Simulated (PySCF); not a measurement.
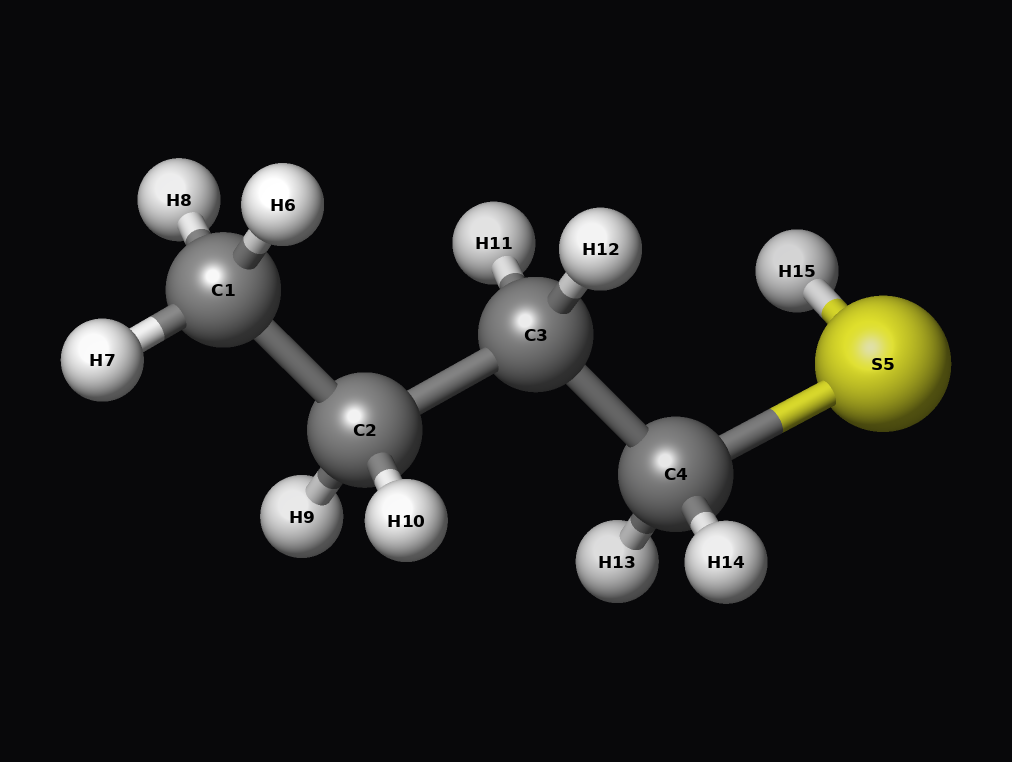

The computed structure is the end point of a GFN2-xTB optimisation. No frequency run is at hand to confirm it as a minimum. Properties computed with delta-SCF UKS SCAN, pcX-2 on the ionised atom, pcseg-1 elsewhere, spin-free X2C (PySCF 2.14.0).

Give the core-electron binding energies (to vacuum; p and d levels without spin–orbit splitting) of C1 1s, C2 1s, C3 1s, C4 1s, S5 1s, S5 2p.

```
atom  level  binding energy (eV)
  C1     1s                290.6
  C2     1s                290.6
  C3     1s                290.6
  C4     1s                291.2
  S5     1s               2477.0
  S5     2p                169.7
```

Time and hardware: the PySCF run behind this (15 atoms in its input) took 52 s on one thread (processor not recorded).
